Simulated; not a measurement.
# Transmission over the surface Brillouin zone: Σ5(310) grain boundary in bcc W with B (interstitial)

Electrons pass Σ5(310) grain boundary in bcc W with B (interstitial) along the stacking direction (PBE). Each point is one wave vector in the plane, which is kept on the way through; one spin is counted, at the Fermi level. The mesh has 20 × 20 points. Spin–orbit coupling is left out. The cell repeats in the plane, so there is one such atom to every 16 Å².

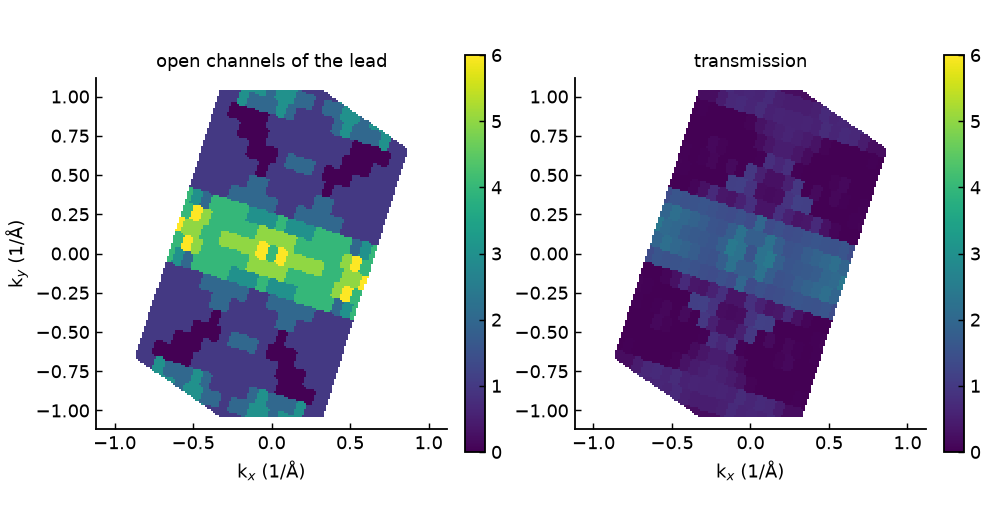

Averaged over the zone the lead offers 1.91 channels a cell and 0.64 passes, 34 %. Over 11 % of the zone the lead has no channel at this energy, so nothing can pass there.

Unless a measurement is named, the values are calculated.

Run time: 14 min on 4 threads of Arm Neoverse V2, shared host (SCF and transmission, PBE, BW43, 44 atoms, k-mesh 8×8×1, cutoff 420 eV).
